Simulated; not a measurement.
FGeH₃O₂···H₂S

Input

```
crystal:
  periodic: [false, false, false]
  atoms:
    - { symbol: Ge, position_ang: [-0.062706, -0.111161, -0.080864] }
    - { symbol: F, position_ang: [-0.205712, -0.131335, 1.627907] }
    - { symbol: O, position_ang: [1.62649, -0.246866, -0.547972] }
    - { symbol: H, position_ang: [1.826326, -1.152535, -0.817571] }
    - { symbol: H, position_ang: [-0.738328, 1.124606, -0.648865] }
    - { symbol: O, position_ang: [-0.821652, -1.625697, -0.578732] }
    - { symbol: H, position_ang: [-1.316342, -2.042603, 0.136915] }
    - { symbol: S, position_ang: [1.512063, 2.514626, 1.514548] }
    - { symbol: H, position_ang: [2.51716, 1.653951, 1.226065] }
    - { symbol: H, position_ang: [0.8784, 1.571813, 2.296368] }
basis:
  gaussian: { orbitals: def2-SVP }
hamiltonian:
  xc: pbe0
relax:
  f_tol: 0.03
  max_steps: 50
output:
  orbitals: {}
```

Launched as:

```sh
dft run input.yaml --threads 4 --pin off --max-ram 5120MiB --backend cpu --events-out ev --progress --plain --runs-dir out
```

The fields are those of the run's last geometry, not of the input's.

Method: RKS PBE0/def2-SVP.

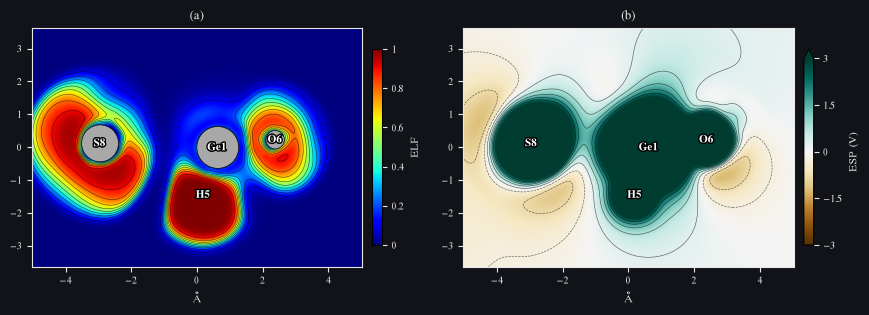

Figure 1. (a) ELF; (b) electrostatic potential on the plane of atoms H5, Ge1 and O6. Grey discs cover the atomic cores in the ELF map.

Interpret the plot.

The section cuts through Ge, H, O and S sites. Ge1···S8 (3.59 Å): the ELF dips to about 0 between them. Ge–O (1.76 Å): the ELF peaks at about 0.85 in the valence shell of O, 0.6 Å from its nucleus, and is about 0.35 at the midpoint. Ge–H (1.52 Å): the ELF climbs to about 1 towards the hydrogen. The ELF also peaks beside S8 and O6, away from the bonds: lone-pair regions. Outside the dense part of the complex the potential is most negative (−1.3 V) near O6.

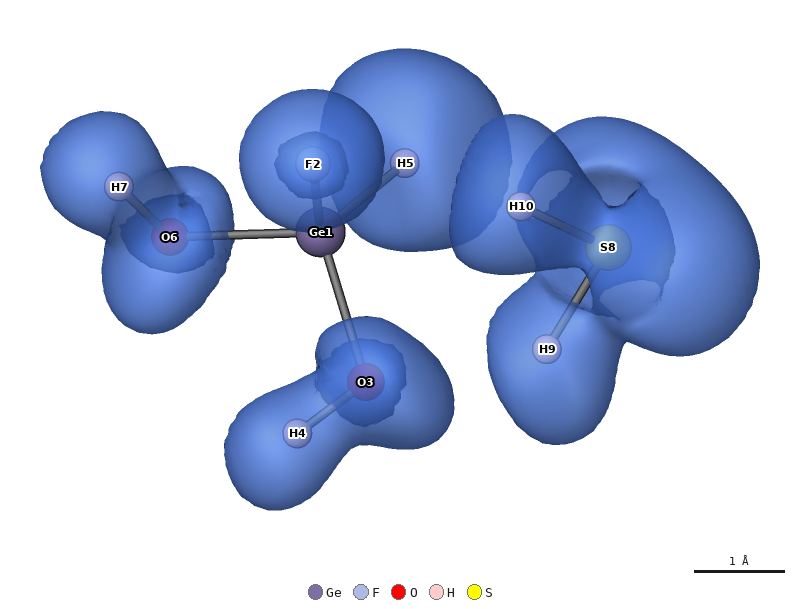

Figure 2. Isosurface of the ELF at 0.75 (blue), seen at a tilt. Only the valence region is drawn (cores and ρ < 0.01 e/Å³ removed).

Identify the bonds, lone pairs and shells in this picture.

At this value the surface marks out one region around a hydrogen nucleus, one region wrapped around F (its valence shell), two joined regions spread over several atoms (H, O), in which their bonds and any lone pairs are merged and one joined region spread over several atoms (H, S), in which their bonds and any lone pairs are merged. Along the contacts the grid gives the following. Ge–F (1.74 Å): the ELF peaks at about 0.85 in the valence shell of F, 0.6 Å from its nucleus, and is about 0.20 at the midpoint.

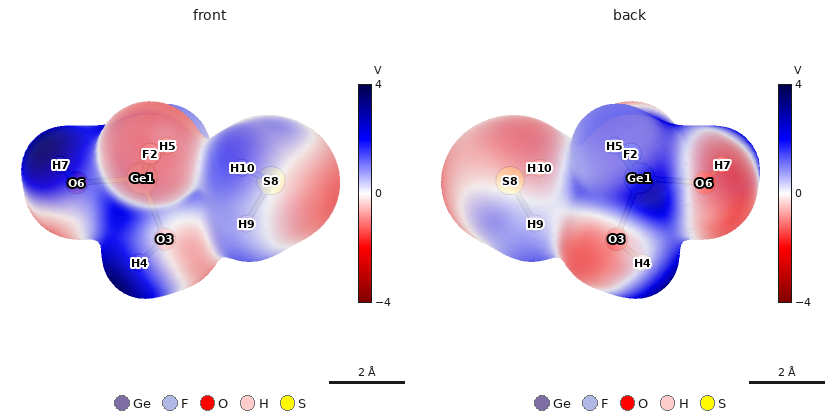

Figure 3. The molecular electrostatic potential painted on the density surface at 0.004 e/bohr³, seen from the front and from behind; the colour scale runs from red (negative) to blue (positive).

Describe the electrostatic potential map.

The most negative region (about −1.4 V) lies over O6, the most positive (about +3.5 V) over H4 and H7. O6 is a likely acceptor of a hydrogen bond.

The PBE0/def2-SVP relaxation behind this (10 atoms in its input) took 20 s on 4 threads of Arm Neoverse V1, with a peak memory of 0.3 GiB. The host was shared, so the time is rough. The program was a development build.
